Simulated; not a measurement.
This input was run:

```
crystal:
  lattice:
    - [6.5377434509, 0.0, 0.0]
    - [-3.2688717254, 5.661851912, 0.0]
    - [0.0, 0.0, 3.16139251]
  atoms:
    - { symbol: As, position: [0.0, 0.0, 0.0] }
    - { symbol: S, position: [0.5, 0.0, 0.5] }
    - { symbol: S, position: [0.5, 0.5, 0.5] }
    - { symbol: S, position: [0.0, 0.5, 0.5] }
    - { symbol: S, position: [0.3333333333, 0.6666666667, 0.0] }
    - { symbol: S, position: [0.6666666667, 0.3333333333, 0.0] }
basis:
  ecutwfc: 420
kpoints:
  mp_grid: { grid: [6, 6, 12] }
  band_path:
    path:
      - [[0.0, 0.0, 0.0], [0.5, 0.0, 0.0], [0.33333333, 0.33333333, 0.0], [0.0, 0.0, 0.0], [0.0, 0.0, 0.5], [0.5, 0.0, 0.5], [0.33333333, 0.33333333, 0.5], [0.0, 0.0, 0.5]]
      - [[0.5, 0.0, 0.5], [0.5, 0.0, 0.0]]
      - [[0.33333333, 0.33333333, 0.5], [0.33333333, 0.33333333, 0.0]]
    npoints: 14
hamiltonian:
  xc: pbe
scf:
  occupations: { method: gaussian, width: 0.1 }
  n_extra_bands: 15
output:
  forces: true
  stress: true
  eigenvalues: true
  populations: true
  dos: { projected: true, de: 0.02, nscf_kmesh: { grid: [8, 8, 15] } }
  bader: true
  write_density: true
  write_potential: true
  elf: true
  volumetric_format: npy
```

Run as:
```bash
dft run input.yaml --threads 1 --pin off --max-ram 2560MiB --backend cpu --events-out ev --progress --plain --runs-dir out
```

What will the band structure and density of states look like? The path is Γ–M–K–Γ–A–L–H–A|L–M|H–K.

A metal: 4 bands cross the Fermi level along this path. At M the nearest levels lie 0.56 eV below and 0.61 eV above the Fermi level. The density of states at the Fermi level isn't well fixed here: it changes fast, and within 0.3 eV it runs from 3 to 7.1 per eV and cell. By projected weight, the states within 0.3 eV of the Fermi level are As (55 %) and S (45 %).

The structure is an invented one, so it need not be a known or stable phase.

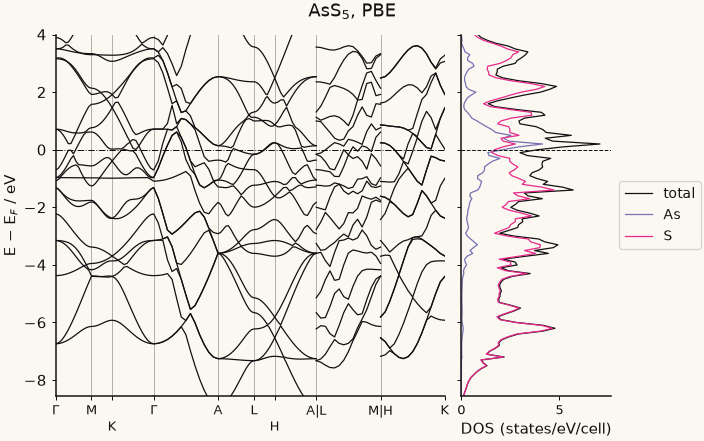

Band structure and density of states. Energies are counted from the Fermi level. The partial curves are projected on Löwdin-orthogonalised atomic shells.

Time and hardware: the PBE single point behind this (6 atoms in its input) took 73 s of wall time on one thread of Intel Xeon at 2.7 GHz, with a peak memory of 0.6 GiB. The host was shared, and the program was a development build.
